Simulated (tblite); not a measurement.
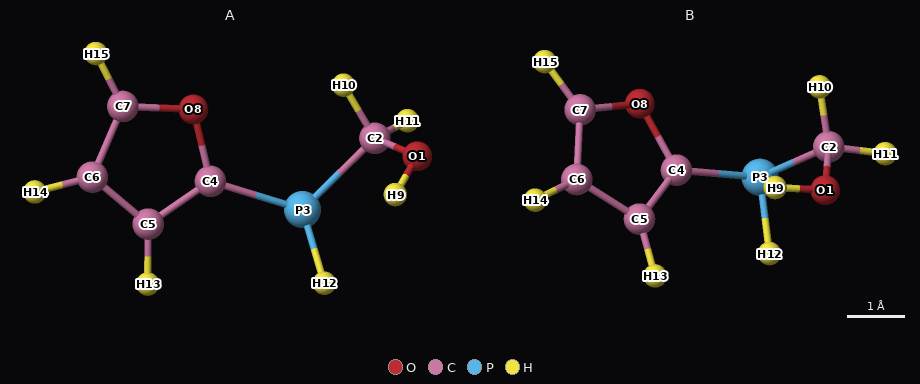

Two geometries of C₅H₇O₂P, drawn at one scale. One is the start of a relaxation, the other its converged end. A ball-and-stick model, seen face on.

These are results of GFN2-xTB geometry optimisation, gas phase in tblite, not measurements. 

Which one is relaxed?

Structure B is the relaxed one. The largest move after the best rigid fit is that of H9, 1.44 Å. Largest moves by element: H 1.44 Å, O 1.13 Å, P 0.94 Å, C 0.64 Å. Some distances before and after: P3–H12 1.444 → 1.396 Å, C5–C6 1.369 → 1.414 Å, C2–H10 1.143 → 1.101 Å, O1–C2 1.367 → 1.398 Å. Bond angles that change, for instance: C4–P3–H12 113.1° → 93.3°, C2–P3–H12 111.0° → 93.8°, C2–P3–C4 111.3° → 96.7°. Groups turn about O1–C2 by about 35°. Over 133 geometry steps the energy falls by 28.5 kcal/mol. The run took 0.66 s on 1 thread of Arm Neoverse V2, on a shared host.
